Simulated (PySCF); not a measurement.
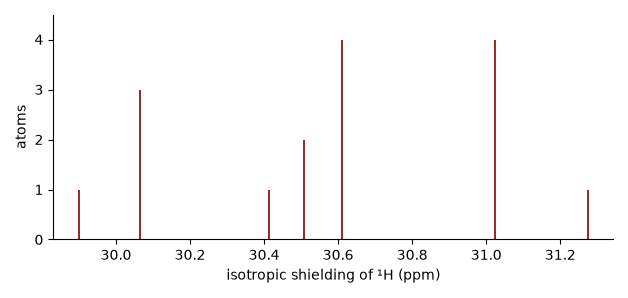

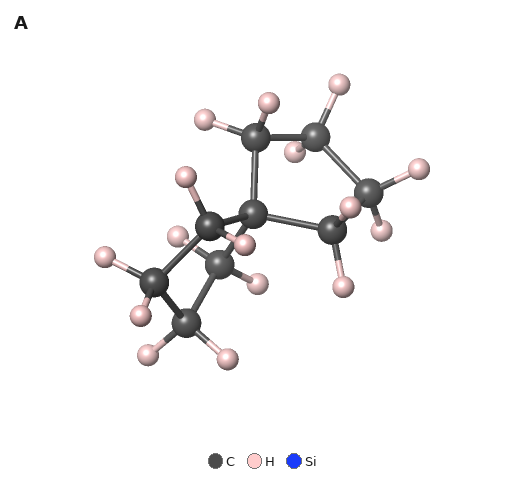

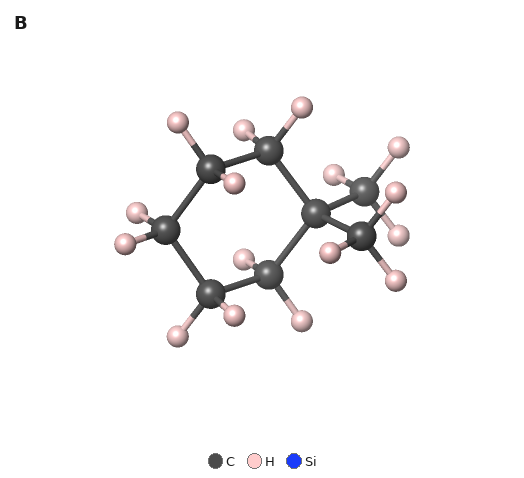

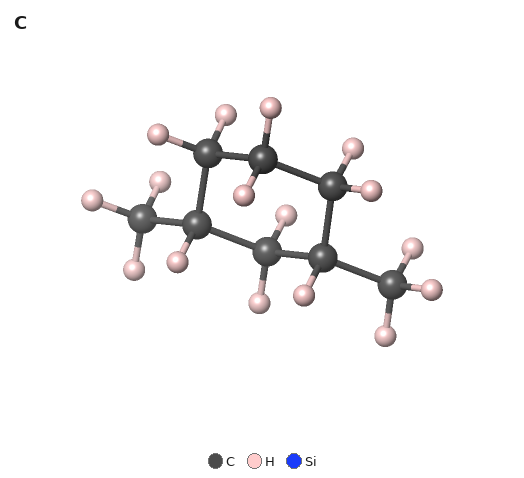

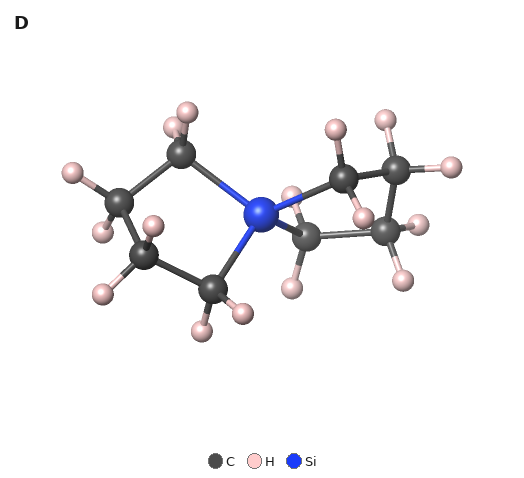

The sticks are computed shieldings of one of the molecules, for one fixed geometry (GFN2-xTB) with near-equal lines merged to their mean. Low shielding means a high chemical shift. Method: GIAO PBE0/pcSseg-1 NMR shielding, non-relativistic, gas phase (PySCF 2.14.0).

Match the spectrum to a structure.

C, `C[C@@H]1CCC[C@H](C)C1`. Its 16 H atoms give lines at 29.90, 30.07 (3 atoms), 30.41, 30.51 (2 atoms), 30.61 (4 atoms), 31.02 (4 atoms), 31.27 ppm.

Run times: 4 timed runs behind this (PBE0/pcSseg-1 NMR shielding; inputs of 24 to 25 atoms) needed 31 to 74 s of wall time each, on one thread (processor not recorded).
